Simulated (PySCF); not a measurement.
**C3H10FSi2 (doublet): density, localisation and related maps**

```xyz
16

F    -0.6793    0.9224   -2.2727
C    -1.1285    0.8992   -0.9657
C    -0.5835   -0.2426   -0.1889
Si   -1.4717   -0.8070    1.3338
C     0.7433   -0.7366   -0.5597
Si    2.1322    0.4486    0.0755
H    -2.2230    0.8720   -1.0124
H    -0.8213    1.8687   -0.5390
H    -1.0848   -0.0492    2.5375
H    -2.9116   -0.6238    1.1304
H    -1.1485   -2.2172    1.5629
H     0.8607   -0.7863   -1.6446
H     0.9218   -1.7267   -0.1425
H     3.4212   -0.1255   -0.3097
H     2.0173    0.5540    1.5305
H     1.9481    1.7591   -0.5468
```

Geometry: GFN2-xTB.

The calculation used UKS B3LYP, pcH-1 on C F H Si, non-relativistic, mean-field spin-orbit, GIAO in PySCF 2.14.0, density-fitted response routines.

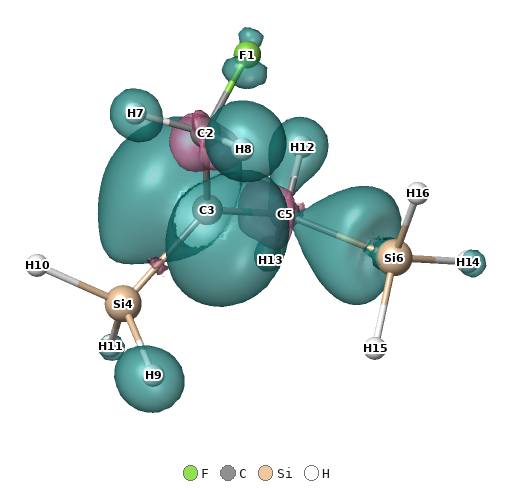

Figure 1. Isosurfaces of the spin density at +0.015 (teal) and −0.015 e/Å³ (pink), seen at a tilt.

### Describe the spin distribution.

The unpaired spin (1 electron) lies mostly on C3 (about 0.6), Si4 (about 0.1) and Si6 (about 0.1), in electrons by Hirshfeld's partition.

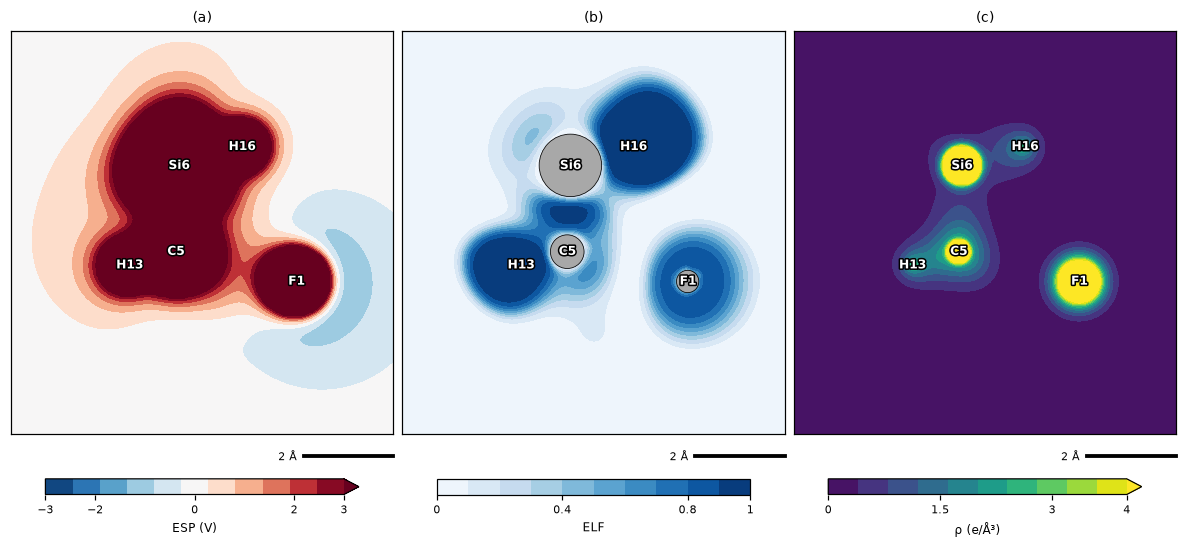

Figure 2. (a) molecular electrostatic potential; (b) ELF; (c) electron density on the plane of atoms C5, Si6 and H16. Grey discs cover the atomic cores in the ELF map.

### Describe what can be read from this map.

The plane passes through F, C, Si and H nuclei.
C–H (1.09 Å): the density is about 2 e/Å³ at the midpoint; the ELF climbs to about 1 towards the hydrogen, as it does in any bond to H: an ordinary covalent bond to hydrogen.
C–Si (1.93 Å): the density is about 0.85 e/Å³ at the midpoint; the ELF peaks at about 0.95 between the atoms (a covalent bond).
Si–H (1.46 Å): ρ is about 0.81 e/Å³ halfway; the ELF climbs to about 1 towards the hydrogen.
The ELF also peaks beside F1, away from the bonds: non-bonding electrons, paired or unpaired.
In this plane, outside the dense part of the molecule, the potential is most negative (−1.1 V) near F1.

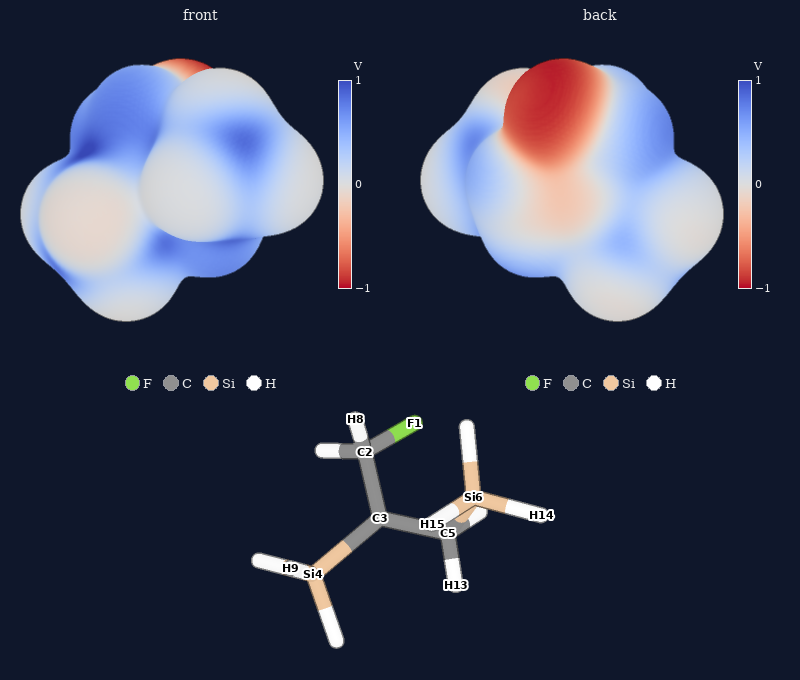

Figure 3. The molecular electrostatic potential painted on the density surface at 0.001 e/bohr³, seen from the front and from behind; the colour scale runs from red (negative) to blue (positive). The bare structure is drawn below in the same view.

### Describe the electrostatic potential map.

The most negative region (about −0.9 V) lies over F1, the most positive (about +1.0 V) over C2 and Si4.

Time and hardware: the PySCF run behind this (16 atoms in its input) took 77 s of wall time on one thread of Arm Neoverse V2, with a peak memory of 1 GiB. The host was shared with other jobs.
